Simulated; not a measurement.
TaH₄ClO₃F₂: nudged elastic band (part 1 of 2)

- system: TaH₄ClO₃F₂
- method: RKS PBE-D4/def2-SVP

The run did not end well. It belongs to a series of runs on one base structure; here: band between the two ends.

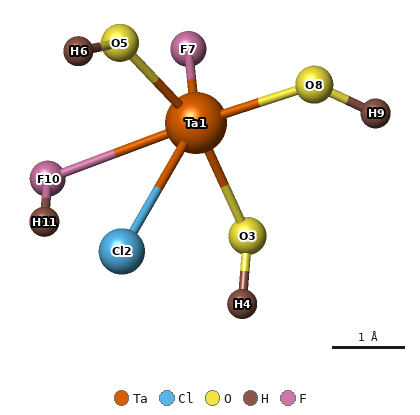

**Figure 1.** The structure as given in the input (ball-and-stick view, seen at a tilt; atoms are numbered from 1 in the order of the input). Sticks mark near contacts. Bond lengths as drawn: Cl–Ta 2.55 Å, F–H 0.99 Å, F–Ta 1.88 to 2.37 Å, H–O 0.97 to 0.98 Å and O–Ta 1.90 to 1.92 Å.

The input:
```yaml
crystal:
  periodic: [false, false, false]
  atoms:
    - { symbol: Ta, position_ang: [-0.382378, -0.010918, 0.153819] }
    - { symbol: Cl, position_ang: [2.087658, -0.640731, 0.227524] }
    - { symbol: O, position_ang: [-0.173858, -0.333329, 2.033935] }
    - { symbol: H, position_ang: [0.577019, -0.621633, 2.581089] }
    - { symbol: O, position_ang: [0.051224, 0.2617, -1.681786] }
    - { symbol: H, position_ang: [0.831687, 0.14646, -2.24989] }
    - { symbol: F, position_ang: [-1.698105, 1.328684, 0.311573] }
    - { symbol: O, position_ang: [-1.391544, -1.587377, -0.159648] }
    - { symbol: H, position_ang: [-1.764037, -2.133185, 0.557488] }
    - { symbol: F, position_ang: [0.998043, 1.876602, 0.563446] }
    - { symbol: H, position_ang: [1.76959, 1.262625, 0.518052] }
basis:
  gaussian: { orbitals: def2-SVP }
hamiltonian:
  xc: pbe
  dispersion: d4
neb:
  order_check: false
  images: 7
  f_tol: 0.03
  max_iterations: 60
  final_atoms:
    - { symbol: Ta, position_ang: [-0.51364326, 0.05648143, 0.03062613] }
    - { symbol: Cl, position_ang: [3.00833857, 0.74645157, 2.06092698] }
    - { symbol: O, position_ang: [0.47091922, -0.94371545, 1.30677839] }
    - { symbol: H, position_ang: [1.32419611, -0.64804286, 1.71507964] }
    - { symbol: O, position_ang: [0.12910059, -0.07356958, -1.76185989] }
    - { symbol: H, position_ang: [-0.11205042, -0.72070175, -2.4467089] }
    - { symbol: F, position_ang: [-1.82527471, 1.34473123, 0.52234214] }
    - { symbol: O, position_ang: [-1.84564568, -1.27742713, -0.13649717] }
    - { symbol: H, position_ang: [-2.63434161, -1.82393039, -0.01756537] }
    - { symbol: F, position_ang: [0.75674364, 1.52510205, 0.32439807] }
    - { symbol: H, position_ang: [2.14695656, 1.36351889, 1.25808198] }
  initial_path:
    images:
      - { positions_ang: [[-0.382378, -0.010918, 0.153819], [2.087658, -0.640731, 0.227524], [-0.173858, -0.333329, 2.033935], [0.577019, -0.621633, 2.581089], [0.051224, 0.2617, -1.681786], [0.831687, 0.14646, -2.24989], [-1.698105, 1.328684, 0.311573], [-1.391544, -1.587377, -0.159648], [-1.764037, -2.133185, 0.557488], [0.998043, 1.876602, 0.563446], [1.76959, 1.262625, 0.518052]] }
      - { positions_ang: [[-0.28487295, -0.00489255, 0.11539109], [2.27227402, -0.47078458, 0.19289273], [-0.14412924, -0.27393579, 2.02950036], [0.35526666, -0.72429951, 2.5096734], [0.05597483, 0.22680593, -1.76533493], [0.48737062, -0.03376805, -2.29004042], [-1.51732447, 1.41481999, 0.24850595], [-1.28936361, -1.62622338, -0.15111663], [-1.73618795, -2.05156816, 0.57504948], [0.91212052, 1.83124952, 0.75100932], [1.79417057, 1.26149459, 0.64007167]] }
      - { positions_ang: [[-0.18736791, 0.00113289, 0.07696317], [2.45689005, -0.30083817, 0.15826145], [-0.11440047, -0.21454257, 2.02506571], [0.13351432, -0.82696602, 2.4382578], [0.06072566, 0.19191185, -1.84888387], [0.14305424, -0.21399609, -2.33019085], [-1.33654393, 1.50095597, 0.18543891], [-1.18718323, -1.66506976, -0.14258526], [-1.7083389, -1.96995133, 0.59261095], [0.82619805, 1.78589705, 0.93857264], [1.81875113, 1.26036418, 0.76209135]] }
      - { positions_ang: [[-0.08986286, 0.00715834, 0.03853526], [2.64150607, -0.13089175, 0.12363018], [-0.08467171, -0.15514936, 2.02063107], [-0.08823802, -0.92963252, 2.3668422], [0.06547649, 0.15701778, -1.9324328], [-0.20126214, -0.39422414, -2.37034127], [-1.1557634, 1.58709196, 0.12237186], [-1.08500284, -1.70391614, -0.1340539], [-1.68048985, -1.88833449, 0.61017243], [0.74027557, 1.74054457, 1.12613595], [1.8433317, 1.25923376, 0.88411102]] }
      - { positions_ang: [[0.00764218, 0.01318378, 0.00010734], [2.82612209, 0.03905466, 0.08899891], [-0.05494295, -0.09575614, 2.01619643], [-0.30999036, -1.03229903, 2.29542661], [0.07022732, 0.1221237, -2.01598174], [-0.54557851, -0.57445219, -2.41049169], [-0.97498287, 1.67322795, 0.05930481], [-0.98282245, -1.74276252, -0.12552253], [-1.65264081, -1.80671766, 0.6277339], [0.6543531, 1.6951921, 1.31369927], [1.86791226, 1.25810335, 1.00613069]] }
      - { positions_ang: [[-0.12267918, 0.02400819, 0.00773704], [2.87167621, 0.21590389, 0.58198092], [0.07652259, -0.30774597, 1.83884192], [0.09855626, -0.93623499, 2.15033986], [0.08494564, 0.07320038, -1.95245128], [-0.43719649, -0.61101458, -2.41954599], [-1.18755583, 1.59110377, 0.17506414], [-1.19852826, -1.62642868, -0.12826619], [-1.89806601, -1.81102084, 0.46640908], [0.67995073, 1.65266959, 1.06637397], [1.93767334, 1.28445724, 1.06911851]] }
      - { positions_ang: [[-0.25300054, 0.03483261, 0.01536673], [2.91723033, 0.39275312, 1.07496294], [0.20798813, -0.5197358, 1.66148741], [0.50710287, -0.84017095, 2.00525312], [0.09966395, 0.02427706, -1.88892082], [-0.32881447, -0.64757697, -2.4286003], [-1.40012879, 1.50897959, 0.29082348], [-1.41423407, -1.51009483, -0.13100985], [-2.14349121, -1.81532402, 0.30508427], [0.70554837, 1.61014707, 0.81904867], [2.00743441, 1.31081112, 1.13210634]] }
      - { positions_ang: [[-0.3833219, 0.04565702, 0.02299643], [2.96278445, 0.56960234, 1.56794496], [0.33945368, -0.73172562, 1.4841329], [0.91564949, -0.74410691, 1.86016638], [0.11438227, -0.02464626, -1.82539035], [-0.22043245, -0.68413936, -2.4376546], [-1.61270175, 1.42685541, 0.40658281], [-1.62993987, -1.39376098, -0.13375351], [-2.38891641, -1.81962721, 0.14375945], [0.731146, 1.56762456, 0.57172337], [2.07719548, 1.33716501, 1.19509416]] }
      - { positions_ang: [[-0.51364326, 0.05648143, 0.03062613], [3.00833857, 0.74645157, 2.06092698], [0.47091922, -0.94371545, 1.30677839], [1.32419611, -0.64804286, 1.71507964], [0.12910059, -0.07356958, -1.76185989], [-0.11205042, -0.72070175, -2.4467089], [-1.82527471, 1.34473123, 0.52234214], [-1.84564568, -1.27742713, -0.13649717], [-2.63434161, -1.82393039, -0.01756537], [0.75674364, 1.52510205, 0.32439807], [2.14695656, 1.36351889, 1.25808198]] }
```

Run on 4 threads of Arm Neoverse V1, 24 GiB of memory available, shared host.

Launch command:
```bash
dft run input.yaml --threads 4 --pin off --max-ram 5120MiB --backend cpu --events-out ev --progress --plain --runs-dir out
```

Output:
```
Engine: dft, aarch64-unknown-linux-gnu
Functional definition: PBE
  parameter kappa = 0.804
  parameter beta = 0.06672455060314922
  exchange = pbe_x(kappa = kappa, mu = beta*pi^2/3)
  correlation = pbe_c(beta = beta)
1456 factors; their error is unknown
mean field evaluation 1: about -25674.8971 eV, gradient 1.1e2 eV
mean field evaluation 2: about -25445.0508 eV, gradient 3.2e2 eV
mean field evaluation 4: about -25692.6672 eV, gradient 3.0e1 eV
mean field evaluation 8: about -25694.2966 eV, gradient 1.2e0 eV
mean field evaluation 16: about -25694.2306 eV, gradient 6.6e-3 eV
mean field -25694.23057693 eV, -944.2455575272 hartree, gradient 7.5e-5 eV, S^2 0.000000; 0 other end points of the search recorded, 0 dependent functions left out
the calculation of the forces begins
reference -25694.23064513 eV, -944.2455600335 hartree; 38, 38 occupied and 102, 102 virtual orbitals, 1456 factors
1456 factors; their error is unknown
mean field evaluation 32: about -25694.4307 eV, gradient 1.3e-1 eV
mean field -25694.36202432 eV, -944.2503881295 hartree, gradient 5.7e-5 eV, S^2 0.000000; 0 other end points of the search recorded, 0 dependent functions left out
[... from here on the field's lines of each further geometry are left out, up to the last ...]
NEB iter   1: max|band force component| = 7.086e1 eV/Å  barrier→ = 15.9510 eV  barrier← = 16.0483 eV  Δτ_max = 0.2000 Å  (297 SCF iters)
NEB iter   2: max|band force component| = 9.849e0 eV/Å  barrier→ = 2.2042 eV  barrier← = 2.3015 eV  Δτ_max = 0.2000 Å  (267 SCF iters)
NEB iter   3: max|band force component| = 6.576e0 eV/Å  barrier→ = 1.0479 eV  barrier← = 1.1452 eV  Δτ_max = 0.2000 Å  (257 SCF iters)
NEB iter   4: max|band force component| = 3.586e0 eV/Å  barrier→ = 0.6404 eV  barrier← = 0.7377 eV  Δτ_max = 0.2000 Å  (245 SCF iters)
NEB iter   5: max|band force component| = 1.871e0 eV/Å  barrier→ = 0.6432 eV  barrier← = 0.7405 eV  Δτ_max = 0.2000 Å  (249 SCF iters)
NEB iter   6: max|band force component| = 2.159e0 eV/Å  barrier→ = 0.5951 eV  barrier← = 0.6924 eV  Δτ_max = 0.1012 Å  (240 SCF iters)
NEB iter   7: max|band force component| = 1.179e0 eV/Å  barrier→ = 0.5544 eV  barrier← = 0.6517 eV  Δτ_max = 0.1018 Å  (234 SCF iters)
NEB iter   8: max|band force component| = 5.717e-1 eV/Å  barrier→ = 0.4708 eV  barrier← = 0.5681 eV  Δτ_max = 0.1002 Å  (237 SCF iters)
NEB iter   9: max|band force component| = 5.814e-1 eV/Å  barrier→ = 0.4725 eV  barrier← = 0.5698 eV  Δτ_max = 0.0503 Å  (228 SCF iters)
NEB iter  10: max|band force component| = 4.386e-1 eV/Å  barrier→ = 0.4738 eV  barrier← = 0.5711 eV  CI = image 3  Δτ_max = 0.0505 Å  (220 SCF iters)
NEB iter  11: max|band force component| = 1.884e-1 eV/Å  barrier→ = 0.4523 eV  barrier← = 0.5496 eV  CI = image 3  Δτ_max = 0.1012 Å  (217 SCF iters)
NEB iter  12: max|band force component| = 2.356e-1 eV/Å  barrier→ = 0.4126 eV  barrier← = 0.5099 eV  CI = image 3  Δτ_max = 0.0501 Å  (232 SCF iters)
NEB iter  13: max|band force component| = 1.659e-1 eV/Å  barrier→ = 0.3932 eV  barrier← = 0.4905 eV  CI = image 3  Δτ_max = 0.0500 Å  (219 SCF iters)
NEB iter  14: max|band force component| = 1.727e-1 eV/Å  barrier→ = 0.3723 eV  barrier← = 0.4695 eV  CI = image 3  Δτ_max = 0.0506 Å  (217 SCF iters)
NEB iter  15: max|band force component| = 1.682e-1 eV/Å  barrier→ = 0.3532 eV  barrier← = 0.4505 eV  CI = image 3  Δτ_max = 0.1014 Å  (214 SCF iters)
NEB iter  16: max|band force component| = 1.555e-1 eV/Å  barrier→ = 0.3201 eV  barrier← = 0.4174 eV  CI = image 3  Δτ_max = 0.1010 Å  (215 SCF iters)
NEB iter  17: max|band force component| = 1.465e-1 eV/Å  barrier→ = 0.2908 eV  barrier← = 0.3881 eV  CI = image 3  Δτ_max = 0.1007 Å  (217 SCF iters)
NEB iter  18: max|band force component| = 1.410e-1 eV/Å  barrier→ = 0.2638 eV  barrier← = 0.3611 eV  CI = image 3  Δτ_max = 0.1005 Å  (218 SCF iters)
NEB iter  19: max|band force component| = 2.155e-1 eV/Å  barrier→ = 0.2400 eV  barrier← = 0.3373 eV  CI = image 3  Δτ_max = 0.0502 Å  (218 SCF iters)
NEB iter  20: max|band force component| = 1.229e-1 eV/Å  barrier→ = 0.2294 eV  barrier← = 0.3266 eV  CI = image 3  Δτ_max = 0.0501 Å  (220 SCF iters)
NEB iter  21: max|band force component| = 1.761e-1 eV/Å  barrier→ = 0.2198 eV  barrier← = 0.3171 eV  CI = image 3  Δτ_max = 0.0251 Å  (217 SCF iters)
NEB iter  22: max|band force component| = 1.118e-1 eV/Å  barrier→ = 0.2154 eV  barrier← = 0.3126 eV  CI = image 3  Δτ_max = 0.0501 Å  (219 SCF iters)
NEB iter  23: max|band force component| = 1.007e-1 eV/Å  barrier→ = 0.2072 eV  barrier← = 0.3045 eV  CI = image 3  Δτ_max = 0.0501 Å  (218 SCF iters)
NEB iter  24: max|band force component| = 1.368e-1 eV/Å  barrier→ = 0.2000 eV  barrier← = 0.2973 eV  CI = image 3  Δτ_max = 0.0250 Å  (216 SCF iters)
NEB iter  25: max|band force component| = 8.432e-2 eV/Å  barrier→ = 0.1969 eV  barrier← = 0.2942 eV  CI = image 3  Δτ_max = 0.0501 Å  (220 SCF iters)
NEB iter  26: max|band force component| = 7.272e-2 eV/Å  barrier→ = 0.1913 eV  barrier← = 0.2886 eV  CI = image 3  Δτ_max = 0.0501 Å  (215 SCF iters)
NEB iter  27: max|band force component| = 6.773e-2 eV/Å  barrier→ = 0.1867 eV  barrier← = 0.2840 eV  CI = image 3  Δτ_max = 0.0501 Å  (214 SCF iters)
NEB iter  28: max|band force component| = 6.345e-2 eV/Å  barrier→ = 0.1832 eV  barrier← = 0.2805 eV  CI = image 3  Δτ_max = 0.0501 Å  (216 SCF iters)
NEB iter  29: max|band force component| = 6.357e-2 eV/Å  barrier→ = 0.1805 eV  barrier← = 0.2778 eV  CI = image 3  Δτ_max = 0.0501 Å  (218 SCF iters)
NEB iter  30: max|band force component| = 1.515e-1 eV/Å  barrier→ = 0.1784 eV  barrier← = 0.2757 eV  CI = image 3  Δτ_max = 0.0251 Å  (214 SCF iters)
NEB iter  31: max|band force component| = 7.277e-2 eV/Å  barrier→ = 0.1774 eV  barrier← = 0.2746 eV  CI = image 3  Δτ_max = 0.0500 Å  (219 SCF iters)
NEB iter  32: max|band force component| = 5.747e-2 eV/Å  barrier→ = 0.1756 eV  barrier← = 0.2729 eV  CI = image 3  Δτ_max = 0.0500 Å  (216 SCF iters)
NEB iter  33: max|band force component| = 5.208e-2 eV/Å  barrier→ = 0.1743 eV  barrier← = 0.2716 eV  CI = image 3  Δτ_max = 0.0500 Å  (216 SCF iters)
NEB iter  34: max|band force component| = 6.227e-2 eV/Å  barrier→ = 0.1736 eV  barrier← = 0.2709 eV  CI = image 3  Δτ_max = 0.0250 Å  (213 SCF iters)
NEB iter  35: max|band force component| = 5.760e-2 eV/Å  barrier→ = 0.1732 eV  barrier← = 0.2705 eV  CI = image 3  Δτ_max = 0.0250 Å  (219 SCF iters)
NEB iter  36: max|band force component| = 6.391e-2 eV/Å  barrier→ = 0.1730 eV  barrier← = 0.2702 eV  CI = image 3  Δτ_max = 0.0500 Å  (219 SCF iters)
NEB iter  37: max|band force component| = 7.100e-2 eV/Å  barrier→ = 0.1728 eV  barrier← = 0.2701 eV  CI = image 3  Δτ_max = 0.0997 Å  (215 SCF iters)
NEB iter  38: max|band force component| = 9.037e-2 eV/Å  barrier→ = 0.1726 eV  barrier← = 0.2699 eV  CI = image 3  Δτ_max = 0.1000 Å  (216 SCF iters)
NEB iter  39: max|band force component| = 1.062e-1 eV/Å  barrier→ = 0.1725 eV  barrier← = 0.2698 eV  CI = image 3  Δτ_max = 0.0995 Å  (217 SCF iters)
NEB iter  40: max|band force component| = 1.132e-1 eV/Å  barrier→ = 0.1724 eV  barrier← = 0.2697 eV  CI = image 3  Δτ_max = 0.0992 Å  (219 SCF iters)
NEB iter  41: max|band force component| = 1.119e-1 eV/Å  barrier→ = 0.1723 eV  barrier← = 0.2696 eV  CI = image 3  Δτ_max = 0.0995 Å  (218 SCF iters)
NEB iter  42: max|band force component| = 1.225e-1 eV/Å  barrier→ = 0.1723 eV  barrier← = 0.2696 eV  CI = image 3  Δτ_max = 0.0994 Å  (215 SCF iters)
NEB iter  43: max|band force component| = 1.143e-1 eV/Å  barrier→ = 0.1723 eV  barrier← = 0.2696 eV  CI = image 3  Δτ_max = 0.1984 Å  (220 SCF iters)
NEB iter  44: max|band force component| = 1.828e-1 eV/Å  barrier→ = 0.1722 eV  barrier← = 0.2695 eV  CI = image 3  Δτ_max = 0.0998 Å  (236 SCF iters)
NEB iter  45: max|band force component| = 1.556e-1 eV/Å  barrier→ = 0.1722 eV  barrier← = 0.2695 eV  CI = image 3  Δτ_max = 0.1000 Å  (215 SCF iters)
NEB iter  46: max|band force component| = 1.197e-1 eV/Å  barrier→ = 0.1722 eV  barrier← = 0.2695 eV  CI = image 3  Δτ_max = 0.0999 Å  (221 SCF iters)
NEB iter  47: max|band force component| = 1.205e-1 eV/Å  barrier→ = 0.1722 eV  barrier← = 0.2695 eV  CI = image 3  Δτ_max = 0.1000 Å  (221 SCF iters)
NEB iter  48: max|band force component| = 9.987e-2 eV/Å  barrier→ = 0.1722 eV  barrier← = 0.2695 eV  CI = image 3  Δτ_max = 0.0996 Å  (225 SCF iters)
NEB iter  49: max|band force component| = 1.506e-1 eV/Å  barrier→ = 0.1722 eV  barrier← = 0.2695 eV  CI = image 3  Δτ_max = 0.0503 Å  (230 SCF iters)
NEB iter  50: max|band force component| = 8.070e-2 eV/Å  barrier→ = 0.1722 eV  barrier← = 0.2695 eV  CI = image 3  Δτ_max = 0.0501 Å  (221 SCF iters)
NEB iter  51: max|band force component| = 6.287e-2 eV/Å  barrier→ = 0.1722 eV  barrier← = 0.2695 eV  CI = image 3  Δτ_max = 0.0501 Å  (216 SCF iters)
NEB iter  52: max|band force component| = 6.281e-2 eV/Å  barrier→ = 0.1722 eV  barrier← = 0.2695 eV  CI = image 3  Δτ_max = 0.0498 Å  (212 SCF iters)
NEB iter  53: max|band force component| = 7.437e-2 eV/Å  barrier→ = 0.1722 eV  barrier← = 0.2695 eV  CI = image 3  Δτ_max = 0.0499 Å  (208 SCF iters)
NEB iter  54: max|band force component| = 8.950e-2 eV/Å  barrier→ = 0.1722 eV  barrier← = 0.2695 eV  CI = image 3  Δτ_max = 0.0498 Å  (215 SCF iters)
NEB iter  55: max|band force component| = 8.362e-2 eV/Å  barrier→ = 0.1722 eV  barrier← = 0.2695 eV  CI = image 3  Δτ_max = 0.0498 Å  (196 SCF iters)
NEB iter  56: max|band force component| = 9.054e-2 eV/Å  barrier→ = 0.1722 eV  barrier← = 0.2695 eV  CI = image 3  Δτ_max = 0.0993 Å  (196 SCF iters)
NEB iter  57: max|band force component| = 8.641e-2 eV/Å  barrier→ = 0.1722 eV  barrier← = 0.2695 eV  CI = image 3  Δτ_max = 0.1005 Å  (193 SCF iters)
NEB iter  58: max|band force component| = 7.776e-2 eV/Å  barrier→ = 0.1722 eV  barrier← = 0.2694 eV  CI = image 3  Δτ_max = 0.1000 Å  (197 SCF iters)
NEB iter  59: max|band force component| = 6.449e-2 eV/Å  barrier→ = 0.1721 eV  barrier← = 0.2694 eV  CI = image 3  Δτ_max = 0.1004 Å  (206 SCF iters)
the calculation of the forces begins
reference -25694.30914932 eV, -944.2484450093 hartree; 38, 38 occupied and 102, 102 virtual orbitals, 1456 factors
these checks for a lower state are left out or cut short: starts, cluster_reference, orbital_swaps, neighbouring_geometries, increment
1456 factors; their error is unknown
mean field -25694.40061190 eV, -944.2518061972 hartree, gradient 1.1e-5 eV, S^2 0.000000; 0 other end points of the search recorded, 0 dependent functions left out
the calculation of the forces begins
reference -25694.40067629 eV, -944.2518085633 hartree; 38, 38 occupied and 102, 102 virtual orbitals, 1456 factors
NEB iter  60: max|band force component| = 7.582e-2 eV/Å  barrier→ = 0.1721 eV  barrier← = 0.2694 eV  CI = image 3  Δτ_max = 0.0501 Å  (206 SCF iters)
```

Timing: the PBE-D4/def2-SVP path search behind this (11 atoms in its input) lasted 14 min of wall time on 4 threads of Arm Neoverse V1. The machine was shared with other jobs. The program was a development build.
